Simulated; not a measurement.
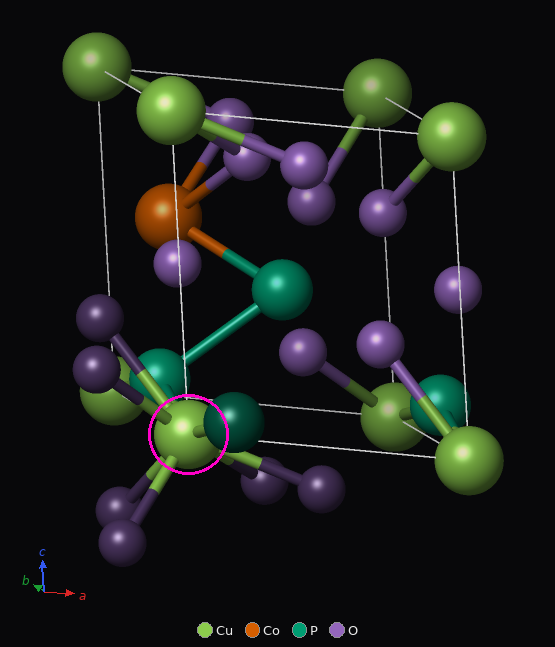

This ball-and-stick model is shown slightly off an axis. The outline marks the simulation cell. The neighbours of the ringed atom that lie outside the box are added in fainter colours.

The box has a = 4.73 Å, b = 4.94 Å, c = 5.29 Å, α = 77.35°, β = 97.21°, γ = 90.83°.

Question: Which compound is drawn?

Answer: CoCuP₂O₇. The cell holds 1 Co, 1 Cu, 2 P, 7 O, counting shared atoms by their share.

Question: What element is marked by the ring, and how is it coordinated?

Answer: It is the only copper atom in the cell, bonded to six O and two P (about 2.3 to 2.4 Å to O, 2.5 Å to P).

This is a made-up disordered cell, not relaxed. It was run through an electronic-structure code as a DFT input.

At this level of theory the cell isn't at rest (force components up to 1.9 eV/Å), so its distances can differ from those at equilibrium, the more so the softer the solid.

Timing: the run behind this (11 atoms in its input) took 5.5 min (wall time) on 2 threads (processor not recorded). The program was a development build.
